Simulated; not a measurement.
# Electrostatic potential of four layers of 2H-WSTe

Four layers of 2H-WSTe between vacuum on both sides (PBE-D3(BJ), 18 × 18 k-points in the plane). The curve is the electrostatic potential energy of an electron, averaged over planes parallel to the surface; zero is the Fermi level.

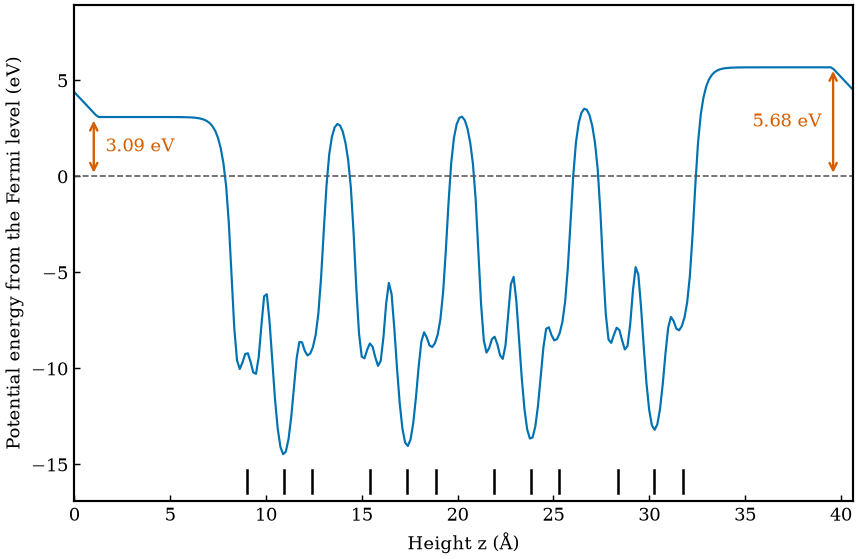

Away from the layers the potential is flat, and its height above the Fermi level is the work function: 5.68 eV on the upper face and 3.09 eV on the lower one. The difference of 2.59 eV is the step that the slab's dipole makes between its two sides. The kink at the cell's edge is the counter-step of the dipole correction. The ticks at the foot mark the 12 atomic layers, 22.8 Å from the first to the last. Near the atoms the curve depends on how their cores are smoothed; only its flat parts count here. The sheet is a model: the run doesn't tell whether it can be made.

Unless a measurement is named, the values are calculated.

The run (SCF, bands and DOS, PBE-D3(BJ), TeWS, 12 atoms, k-mesh 18×18×1, cutoff 420 eV) took 2 min on 4 threads of Arm Neoverse V1, shared host.
